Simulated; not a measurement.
# Where in k electrons pass: Σ9(114) grain boundary in bcc Ta with Zr (substitutional)

Electrons pass Σ9(114) grain boundary in bcc Ta with Zr (substitutional) along the stacking direction (PBE). Each point is one wave vector in the plane, which is kept on the way through; one spin is counted, at the Fermi level. The mesh has 16 × 16 points. Spin–orbit coupling is left out. The cell repeats in the plane, so there is one such atom to every 23 Å².

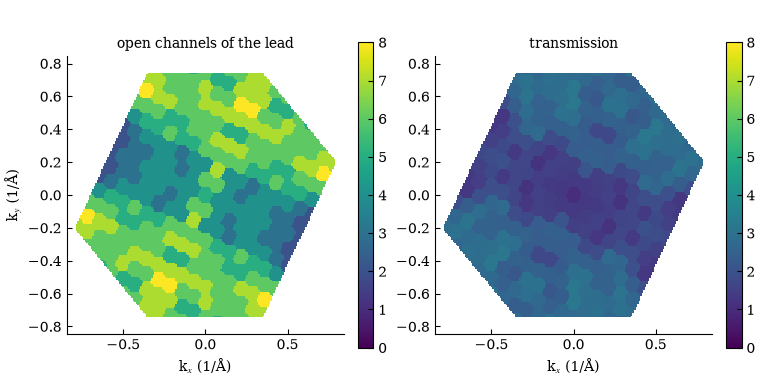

Averaged over the zone the lead offers 5.36 channels a cell and 2.2 pass, 41 %.

Unless a measurement is named, the values are calculated.

The run (SCF and transmission, PBE, ZrTa54, 55 atoms, k-mesh 6×6×1, cutoff 420 eV) took 26 min on 4 threads of Arm Neoverse V1, shared host.
